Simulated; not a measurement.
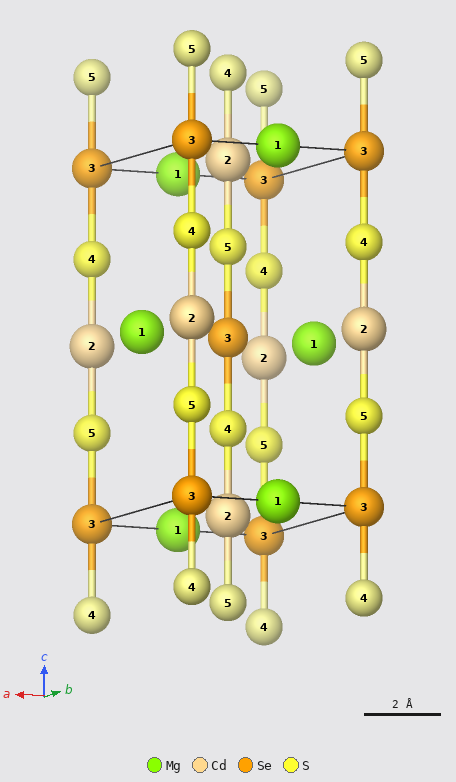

*The input geometry (ball-and-stick view of the cell 2 times as large as that of the calculation, set on its symmetry axes, seen at an oblique angle; neighbours outside the cell are drawn fainter; atoms are numbered from 1 in the order of the input).*

Single-point calculation, with input and output: MgCdSeS₂

The run: single-point calculation of MgCdSeS₂ (Immm, 5 atoms in the cell). Method and program: DFT, RPBE, plane waves, PAW, no spin polarisation.

The structure was made by a generator, so it may or may not be a known phase. Figures and captions count atoms from 1; the log counts them from 0 in places.

Input file
```yaml
crystal:
  lattice:
    - [-2.5308093648, 3.0417307422, 4.7589281384]
    - [2.5308093648, -3.0417307422, 4.7589281384]
    - [2.5308093648, 3.0417307422, -4.7589281384]
  atoms:
    - { symbol: Mg, position: [0.0, 0.5, 0.5] }
    - { symbol: Cd, position: [0.5, 0.5, 0.0] }
    - { symbol: Se, position: [0.0, 0.0, 0.0] }
    - { symbol: S, position: [0.7442980911, 0.7442980911, 0.0] }
    - { symbol: S, position: [0.2557019089, 0.2557019089, 0.0] }
basis:
  ecutwfc: "250 eV"
kpoints:
  mp_grid: { grid: [10, 10, 10] }
hamiltonian:
  xc: rpbe
scf:
  occupations: { method: gaussian, width: 0.1 }
output:
  forces: true
  eigenvalues: true
  stress: true
```

Launched with:
```bash
dft run input.yaml --threads 1 --pin off --max-ram 2560MiB --backend cpu --events-out ev --progress --plain --runs-dir out
```

What the program printed
```
Warning: basis.ecutwfc = 250 eV is below the records' recommended 420 eV, and the density's cutoff is lower with it unless basis.ecutrho_ratio is high enough to keep the records' density cutoff: compare with a run at a higher cutoff
Engine: dft, x86_64-unknown-linux-gnu
Pseudopotentials: kind: paw
Pseudopotential: Mg, paw, valence charge 10, recommended cutoff 420 eV (normal), Mg.paw
Pseudopotential: Cd, paw, valence charge 20, recommended cutoff 420 eV (normal), Cd.paw
Pseudopotential: Se, paw, valence charge 16, recommended cutoff 420 eV (normal), Se.paw
Pseudopotential: S, paw, valence charge 6, recommended cutoff 420 eV (normal), S.paw
Functional definition: RPBE
  parameter kappa = 0.804
  parameter beta = 0.06672455060314922
  exchange = rpbe_x(kappa = kappa, mu = beta*pi^2/3)
  correlation = pbe_c(beta = beta)
Crystal: 5 atoms, lattice volume = 146.538 Å³
Basis set: ecut = 250 eV, 1297 PW (Γ), exchange–correlation on 64×64×64 points (8 copies of the dense FFT grid, shifted against one another)
Bands: 35, of which v1, the nominal top of the filled ones, is band 29 counted from 1 (28 counted from 0)
Symmetry: 8 space group operations
Space group: Immm (ITA 71), of the structure as read, at distance tolerance 5.3e-5 Å
k-points: 171 of 1000
Non-local potential: Mg, projectors of the file, l = 0: 3, l = 1: 2, l = 2: 1
Non-local potential: Cd, projectors of the file, l = 0: 3, l = 1: 2, l = 2: 2, l = 3: 1
Non-local potential: Se, projectors of the file, l = 0: 2, l = 1: 2, l = 2: 3, l = 3: 1
Non-local potential: S, projectors of the file, l = 0: 2, l = 1: 2, l = 2: 2
PAW form: soft (Blöchl's): semilocal exchange-correlation on the pseudo side does not see the compensation charge
PAW frozen core: Mg, regenerated for the run's functional, and the local potential with it (the file was generated under x = pbe(κ = 0.804, μ = 0.2195149727645171), c = pbe(β = 0.06672455060314922))
PAW frozen core: Cd, regenerated for the run's functional, and the local potential with it (the file was generated under x = pbe(κ = 0.804, μ = 0.2195149727645171), c = pbe(β = 0.06672455060314922))
PAW frozen core: Se, regenerated for the run's functional, and the local potential with it (the file was generated under x = pbe(κ = 0.804, μ = 0.2195149727645171), c = pbe(β = 0.06672455060314922))
PAW frozen core: S, regenerated for the run's functional, and the local potential with it (the file was generated under x = pbe(κ = 0.804, μ = 0.2195149727645171), c = pbe(β = 0.06672455060314922))
PAW one-centre angular grid: Mg, 110 points (default); XC on 64 Gauss nodes
PAW one-centre angular grid: Cd, 590 points (default); XC on 64 Gauss nodes
PAW one-centre angular grid: Se, 590 points (default); XC on 64 Gauss nodes
PAW one-centre angular grid: S, 110 points (default); XC on 64 Gauss nodes
Initial density: superposition of atomic densities (neutral atoms: chi_scale 0, normalization atom), corrected by the library's trained network
Initial wavefunctions: pseudopotential atomic-orbital guess
Functional: x = rpbe, c = pbe(β = 0.06672455060314922)
SCF iter   1: F=—  HF=-17472.641347 eV  |F-HF|=—  |Δ(HF+E_count)|=         —  Δρ=1.56e-2  dr2=2.06e-1  ethr=1.77e-3  ⟨swp⟩=6.1  Hψ=23609  notcnv=0
preconditioner: auto → LDOS  [metal: Δε(μ)=0.003 eV  Ē_g=9.563 eV  σ=0.100 eV  W_gap=0.02  n_scr=32 (ndim 8)  ℏωp=17.4 eV  f_vac=0.130  D(μ)=3.12/eV (n_scr^D=14)  β→1.0]
SCF iter   2: F=—  HF=-17472.603240 eV  |F-HF|=—  |Δ(HF+E_count)|=   3.81e-2  Δρ=1.14e-2  dr2=1.30e-1  ethr=3.54e-4  ⟨swp⟩=2.0  Hψ=13105  notcnv=0  defer=233
SCF iter   3: F=—  HF=-17472.541988 eV  |F-HF|=—  |Δ(HF+E_count)|=   6.13e-2  Δρ=1.97e-3  dr2=7.33e-3  ethr=2.25e-4  ⟨swp⟩=2.0  Hψ=11746  notcnv=0  defer=233
SCF iter   4: F=—  HF=-17472.540583 eV  |F-HF|=—  |Δ(HF+E_count)|=   1.40e-3  Δρ=5.55e-4  dr2=1.13e-3  ethr=1.26e-5  ⟨swp⟩=2.0  Hψ=7804  notcnv=0  defer=233
SCF iter   5: F=—  HF=-17472.540395 eV  |F-HF|=—  |Δ(HF+E_count)|=   1.89e-4  Δρ=2.33e-4  dr2=1.56e-4  ethr=1.94e-6  ⟨swp⟩=2.0  Hψ=9795  notcnv=0  defer=233
SCF iter   6: F=—  HF=-17472.540367 eV  |F-HF|=—  |Δ(HF+E_count)|=   2.76e-5  Δρ=4.26e-5  dr2=4.97e-6  ethr=2.69e-7  ⟨swp⟩=2.0  Hψ=8102  notcnv=0  defer=233
SCF iter   7: F=—  HF=-17472.540523 eV  |F-HF|=—  |Δ(HF+E_count)|=   1.56e-4  Δρ=1.32e-5  dr2=4.38e-7  ethr=8.57e-9  ⟨swp⟩=2.0  Hψ=8637  notcnv=0  defer=233
SCF iter   8: F=-17472.540523 eV  HF=-17472.540523 eV  |F-HF|=9.39e-9  |Δ(HF+E_count)|=   3.77e-8  Δρ=2.98e-6  dr2=1.43e-8  ethr=1.72e-10  ⟨swp⟩=8.8  Hψ=24644  notcnv=0
SCF 1 converged in 8 iterations: F = -17472.540523 eV  dr2 = 1.43e-8
  greatest PAW one-centre occupation: 1.010 electrons in one spin orbital (limit 2), on the Cd atom at site 1 (counted from 0), in its partial waves of l = 2
```

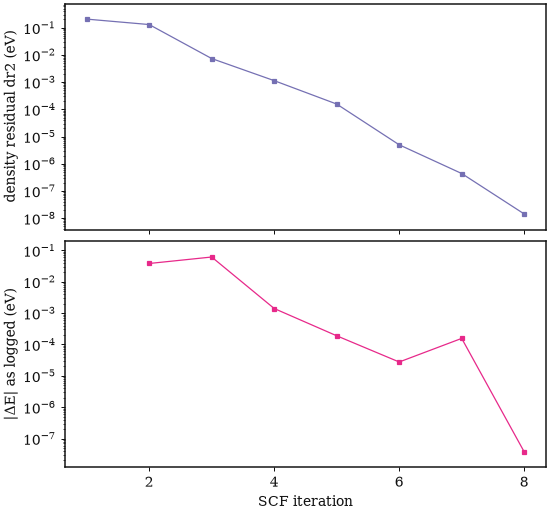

*Convergence of the self-consistent field: density residual dr2 and size of the energy change against the SCF iteration.*

The residual falls at every step.

```
SCF converged after 8 iterations
Free energy (F): -17472.540523 eV
Harris-Foulkes:  -17472.540523 eV  (|F-HF|=9.39e-9)
Internal energy: -17472.521836 eV  (E = F + TS)
E sigma→0 (E₀):  -17472.531179 eV
Entropy (-TS):   -0.018687 eV (-3.737 meV/atom)
Fermi energy:    4.394316 eV
--- Per-component energies (eV) ---
  E_band       = -1441.565666
  E_kinetic    = 921.689933
  E_local      = -9606.612460  (includes V_loc(G=0)·N_el)
  E_nonlocal   = -413.037712
  E_hartree    = 4284.602955
  E_xc         = -505.106834
  E_vxc        = -531.268100  (∫ρ·V_xc dr)
  E_paw        = -7519.526150  (= ΣΔE_a)
  E_vpaw       = -381.526856  (= ΣTr[D̂ρ^β])
  E_aug_tail   = -0.014185  (compensation charges beyond the density's cutoff)
  E_ewald      = -4634.031925
  E_core_change = -0.485457  (= ΣΔE_core)
  E_smearing   = -0.018687  (= −TS)
  E_closure    = 0.000000  (closes the sum)
  Σ components = -17472.540523   (vs F -17472.540523, Δ=0.00e0)
--- Forces (eV/Å), atoms counted from 1 ---
  atom   1  Mg     0.00000000     0.00000000     0.00000000
  atom   2  Cd     0.00000000     0.00000000     0.00000000
  atom   3  Se     0.00000000     0.00000000     0.00000000
  atom   4  S     -0.00000000     0.00000000     0.05854584
  atom   5  S      0.00000000    -0.00000000    -0.05854584
  max |Σ_I F_I| component: 6.94e-18 eV/Å
--- Stress (GPa, compression-positive) ---
        1.144361      -0.000000      -0.000000
       -0.000000       1.381523       0.000000
       -0.000000       0.000000       1.835518
  P = ⅓ Tr σ = 1.4538 GPa (14.538 kbar)
--- Band table (eV; the first three rows and the last of 171) ---
  k-point 0: bands = ["-98.9481", "-73.0291", "-59.8923", "-59.8593", "-59.8152", "-44.6287", "-44.5672", "-44.5090", "-44.3280", "-44.3246", "-39.6163", "-39.6079", "-39.5367", "-9.6500", "-7.1524", "-7.0615", "-4.3926", "-4.3382", "-4.2815", "-4.2389", "-3.8548", "-0.6787", "0.6252", "0.8631", "1.8992", "2.7848", "3.1260", "3.7056", "4.0529", "5.5529", "7.2630", "7.9104", "8.2811", "8.7724", "9.9503"]
  k-point 1: bands = ["-98.9488", "-73.0293", "-59.8944", "-59.8606", "-59.8161", "-44.6282", "-44.5697", "-44.5136", "-44.3305", "-44.3254", "-39.6175", "-39.6099", "-39.5373", "-9.6375", "-7.1678", "-7.0566", "-4.4054", "-4.3457", "-4.2877", "-4.2438", "-3.8566", "-0.6597", "0.3557", "1.0426", "1.9824", "2.8188", "3.1407", "3.5678", "3.9939", "5.7498", "7.2462", "7.7165", "8.4121", "8.8738", "9.5659"]
  k-point 2: bands = ["-98.9492", "-73.0294", "-59.8938", "-59.8624", "-59.8174", "-44.6271", "-44.5744", "-44.5153", "-44.3295", "-44.3259", "-39.6190", "-39.6094", "-39.5379", "-9.6051", "-7.2061", "-7.0459", "-4.4091", "-4.3409", "-4.3009", "-4.2479", "-3.8542", "-0.6091", "0.0186", "1.1166", "2.0836", "2.7776", "3.3326", "3.4295", "3.9132", "6.1279", "7.2007", "7.3894", "8.6311", "9.0718", "9.3135"]
  k-point 170: bands = ["-98.9498", "-73.0295", "-59.8927", "-59.8704", "-59.8170", "-44.6334", "-44.5793", "-44.5229", "-44.3303", "-44.3204", "-39.6265", "-39.6086", "-39.5383", "-9.5121", "-7.4826", "-7.0269", "-4.4173", "-4.3577", "-4.3088", "-4.2247", "-3.8833", "-0.3176", "0.3787", "0.9793", "1.1257", "3.7323", "3.9938", "4.1053", "4.2274", "5.2319", "6.7345", "7.3245", "7.7820", "8.5494", "9.9546"]
```

Key numbers

| quantity | value |
| --- | --- |
| outcome | converged |
| space group (tolerance 0.01 Å) | Immm (71) |
| electrons treated | 58 |
| free energy | −17472.5405 eV |
| Fermi energy | 4.394 eV |
| gap on the k-point mesh | none (metallic) |
| pressure | 1.45 GPa |
| largest force (length of the vector) | 0.059 eV/Å |
| hardware | 1 thread of AMD EPYC (Zen 5), 64 GiB of memory available, shared host |
| wall time | 6.3 s |
| peak memory | 0.63 GiB |

Settings chosen away from the usual ones: hamiltonian.xc set to rpbe (from pbe); basis.ecutwfc set to 250 eV (from 420). These settings are looser than, or depart from, a standard set-up, so the numbers are not reference values for this system. Warnings of the run: the cutoff is below the recommended one.
